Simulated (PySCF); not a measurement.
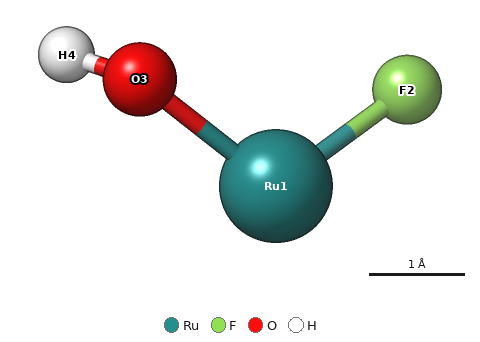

The structure (ball-and-stick view, seen at a tilt; atoms are numbered from 1 in the order of the input). Sticks mark near contacts. Bond lengths as drawn: F–Ru 1.89 Å, H–O 0.96 Å and O–Ru 1.88 Å.

Run report: RuFOH, single-point calculation

RuFOH, computed with RKS-based PBE0, Ru def2-TZVP with ECP28, F def2-TZVP, O def2-TZVP, H def2-TZVP; non-relativistic Hamiltonian with a scalar-relativistic core potential; density fitting (PySCF 2.14.0).

### The input
```python
from pyscf import gto, scf, dft
mol = gto.M(atom='''
Ru     0.000000     0.000000     0.000000
F      1.548200     0.000000     1.084100
O     -1.540000     0.000000     1.078300
H     -2.045500     0.735400     1.432300''',
    basis={'Ru': 'def2-TZVP', 'F': 'def2-TZVP', 'O': 'def2-TZVP', 'H': 'def2-TZVP'},
    ecp={'Ru': 'def2-TZVP'},
    charge=0, spin=0)
mf = dft.RKS(mol, xc='PBE0')
mf.grids.atom_grid = (50, 194)
aux = {'Ru': 'def2-universal-JKFIT', 'F': 'def2-universal-JKFIT', 'O': 'def2-universal-JKFIT', 'H': 'def2-universal-JKFIT'}
mf = mf.density_fit(auxbasis=aux)
mf.conv_tol = 1e-08
mf.diis_space = 10
mf.max_cycle = 60
mf.init_guess = 'minao'
mf.verbose = 4
mf.kernel()
```

The script is an equivalent of the set-up of the self-consistent field. The run itself was carried out by a driver, which started from the orbitals of the step before it where there was one and computed the further properties.

Run on 4 threads of Arm Neoverse V2, 24 GiB of memory available, shared host.

Launched with:
```bash
OMP_NUM_THREADS=4 python axn.py task.json out
```

### Log
```
init E= -262.523436717783
  HOMO = -0.62013249073762  LUMO = -0.58438426909516  gap/eV = 0.97276
cycle= 1 E= -270.053030827784  delta_E= -7.53  |g|= 1.25  |ddm|= 4.06
  HOMO = 0.0283862961483094  LUMO = 0.0348732174680023  gap/eV = 0.17652
cycle= 2 E= -266.994887175691  delta_E= 3.06  |g|=  3.3  |ddm|= 4.86
  HOMO = -0.290548651500243  LUMO = -0.216395344453705  gap/eV = 2.01781
cycle= 3 E= -270.120185460906  delta_E= -3.13  |g|= 1.13  |ddm|= 4.71
  HOMO = -0.259416250414448  LUMO = -0.190363803796039  gap/eV = 1.87901
cycle= 4 E= -270.352369141945  delta_E= -0.232  |g|= 0.309  |ddm|=  0.6
  HOMO = -0.205829184155889  LUMO = -0.123479174636369  gap/eV = 2.24086
cycle= 5 E= -270.367951493774  delta_E= -0.0156  |g|= 0.175  |ddm|= 0.292
  HOMO = -0.215672109852012  LUMO = -0.130544355388373  gap/eV = 2.31644
cycle= 6 E= -270.372650391917  delta_E= -0.0047  |g|= 0.0724  |ddm|= 0.116
  HOMO = -0.220230823453818  LUMO = -0.133323909489647  gap/eV = 2.36486
cycle= 7 E= -270.373826434128  delta_E= -0.00118  |g|= 0.0157  |ddm|= 0.0565
  HOMO = -0.22227600268475  LUMO = -0.134972543552855  gap/eV = 2.37565
cycle= 8 E= -270.374038023489  delta_E= -0.000212  |g|= 0.00799  |ddm|= 0.0411
  HOMO = -0.222815108552761  LUMO = -0.135498153089145  gap/eV = 2.37602
cycle= 9 E= -270.374182084421  delta_E= -0.000144  |g|= 0.00305  |ddm|= 0.0479
  HOMO = -0.222667470253166  LUMO = -0.1356943042993  gap/eV = 2.36666
cycle= 10 E= -270.374230787487  delta_E= -4.87e-05  |g|= 0.00212  |ddm|= 0.0248
  HOMO = -0.222605594993102  LUMO = -0.135788267615144  gap/eV = 2.36242
cycle= 11 E= -270.374264558182  delta_E= -3.38e-05  |g|= 0.00158  |ddm|= 0.0208
  HOMO = -0.222657396685839  LUMO = -0.135858203907397  gap/eV = 2.36193
cycle= 12 E= -270.374302149506  delta_E= -3.76e-05  |g|= 0.00133  |ddm|= 0.0283
  HOMO = -0.222863094316786  LUMO = -0.135967971549768  gap/eV = 2.36454
cycle= 13 E= -270.374336299251  delta_E= -3.41e-05  |g|= 0.000835  |ddm|= 0.0353
  HOMO = -0.223000596411969  LUMO = -0.13600295285778  gap/eV = 2.36733
cycle= 14 E= -270.374355172515  delta_E= -1.89e-05  |g|= 0.000497  |ddm|= 0.034
  HOMO = -0.223041307479675  LUMO = -0.13605723266221  gap/eV = 2.36696
cycle= 15 E= -270.37435948818  delta_E= -4.32e-06  |g|= 0.000425  |ddm|= 0.0154
  HOMO = -0.223103609659246  LUMO = -0.136160478313812  gap/eV = 2.36584
cycle= 16 E= -270.374361243508  delta_E= -1.76e-06  |g|= 0.000226  |ddm|= 0.0104
  HOMO = -0.223092520735722  LUMO = -0.136125950657121  gap/eV = 2.36648
cycle= 17 E= -270.374361584654  delta_E= -3.41e-07  |g|= 0.000156  |ddm|= 0.00307
  HOMO = -0.223079459029196  LUMO = -0.136116650842361  gap/eV = 2.36638
cycle= 18 E= -270.374361767177  delta_E= -1.83e-07  |g|= 0.000125  |ddm|= 0.00194
  HOMO = -0.223082496829263  LUMO = -0.136106003386615  gap/eV = 2.36675
cycle= 19 E= -270.374361864574  delta_E= -9.74e-08  |g|= 0.000105  |ddm|= 0.00208
  HOMO = -0.223086931582083  LUMO = -0.136122454418132  gap/eV = 2.36642
cycle= 20 E= -270.374361902254  delta_E= -3.77e-08  |g|= 4.62e-05  |ddm|= 0.00142
  HOMO = -0.223081221437709  LUMO = -0.136129204589242  gap/eV = 2.36608
cycle= 21 E= -270.374361908979  delta_E= -6.73e-09  |g|= 2.58e-05  |ddm|= 0.000556
  HOMO = -0.223075753423534  LUMO = -0.136121206059208  gap/eV = 2.36615
```

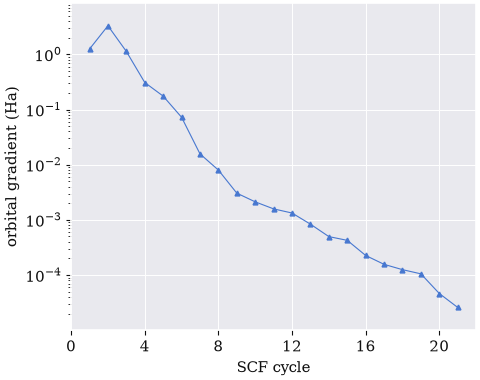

Convergence of the self-consistent field: orbital gradient against the SCF cycle. The residual comes down, with one marked jump up, by a factor of about 2.5, at step 2.

```
Extra cycle  E= -270.37436190867  delta_E= 3.09e-10  |g|= 5.99e-05  |ddm|= 6.14e-05
converged SCF energy = -270.37436190867
```

### Summary

| quantity | value |
| --- | --- |
| outcome | converged |
| SCF energy | −270.374362 hartree |
| wall time | 6.9 s (CPU time 21 s) |
| peak memory | 0.49 GiB |

### Remarks

The run takes a singlet; with an open-shell metal another spin state may lie lower.
